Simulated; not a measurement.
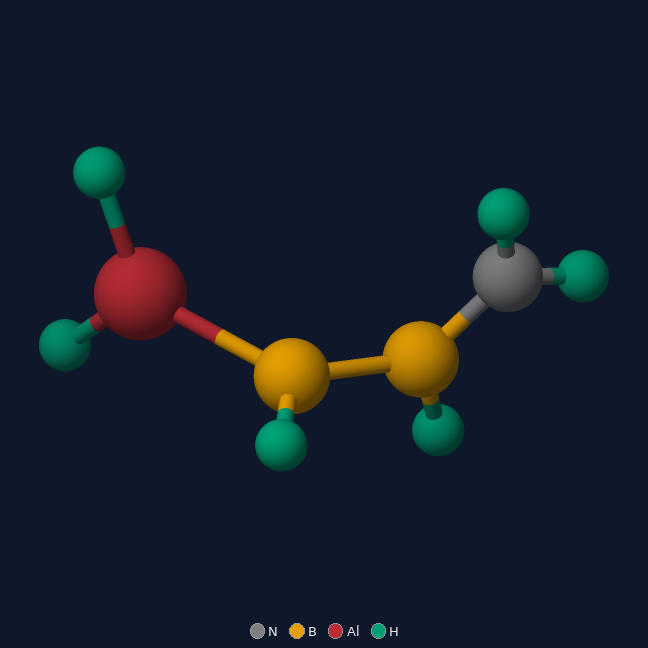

Ball-and-stick drawing of a structure.

Identify the structure.

Formula AlB2H6N. The point group is C1. Coordination: 1 N trigonal planar; 2 B trigonal planar; 1 Al trigonal planar.

More results for the same structure follow; atom numbers are the same in all pictures, views and colours differ. Computed geometry: PBE0-D4/def2-TZVP optimisation. No frequency run is at hand to confirm it as a minimum.

### Shape

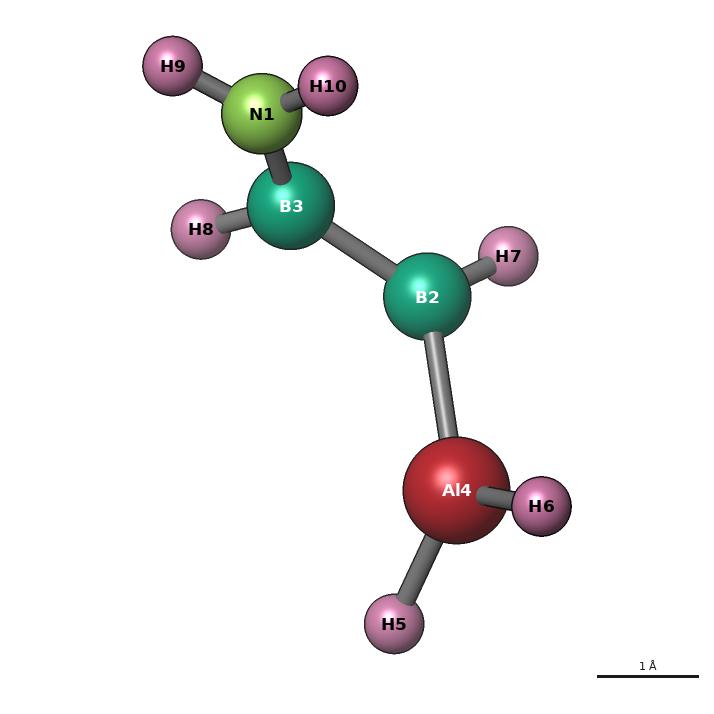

No frequency run is at hand to confirm it as a minimum.

Which atoms are bonded, and how long are the bonds?

```tsv
bond	length (Å)
N1–B3	1.393
N1–H9	1.005
N1–H10	1.005
B2–B3	1.650
B2–Al4	2.111
B2–H7	1.204
B3–H8	1.213
Al4–H5	1.594
Al4–H6	1.597
```

### Electronic properties

No frequency run is at hand to confirm it as a minimum. Level of theory: RKS PBE0-D4/def2-TZVPP.

Computed properties:

- HOMO energy (Kohn–Sham orbital): −6.88 eV
- LUMO energy (Kohn–Sham orbital): −1.99 eV
- HOMO–LUMO gap: 4.89 eV
- dispersion correction: −12.8 kJ/mol

### Dipole moment

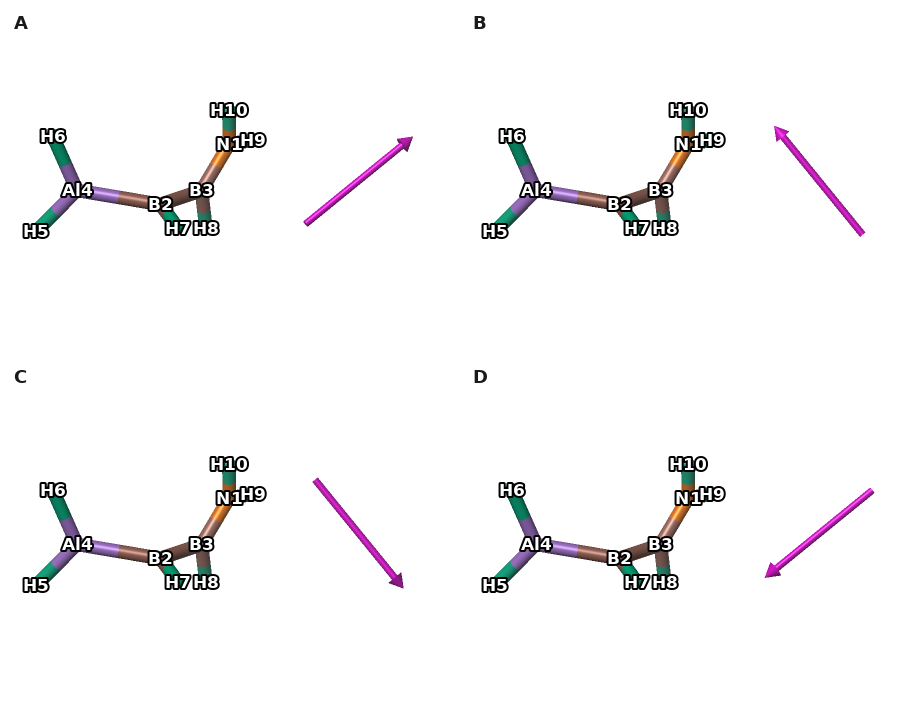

The same molecule four times, each with an arrow. No frequency run is at hand to confirm it as a minimum. Properties computed with RKS PBE0-D4/def2-TZVP.

> Which arrow points along the dipole moment, from the negative to the positive end?

A. The dipole moment is 2.19 D; it points from the side of H5 to the side of H9 (the outermost atoms at the two ends).

### Charges

The questions are on Mulliken charges. No frequency run is at hand to confirm it as a minimum. Method: RKS PBE0-D4/def2-TZVP.

Give the Mulliken charges atom by atom.

| atom | value (e) |
| --- | --- |
| N1 | −0.46 |
| B2 | −0.09 |
| B3 | −0.04 |
| Al4 | 0.26 |
| H5 | −0.10 |
| H6 | −0.10 |
| H7 | 0.05 |
| H8 | 0.01 |
| H9 | 0.24 |
| H10 | 0.24 |

Mulliken values depend strongly on the basis set and can even reverse the polarity of a bond.

Wall times with 10 atoms in the input: PBE0-D4/def2-TZVPP, 3.3 s; PBE0-D4/def2-TZVP, 48 s. They ran on 2 threads of Intel Xeon Platinum 8259CL. Launch command: `dft run in.yaml --threads 2 --pin off --events-out ev --progress --plain --max-ram 4352MiB`. Each time covers all that its run computed. The hosts were shared, and the program was a development build.
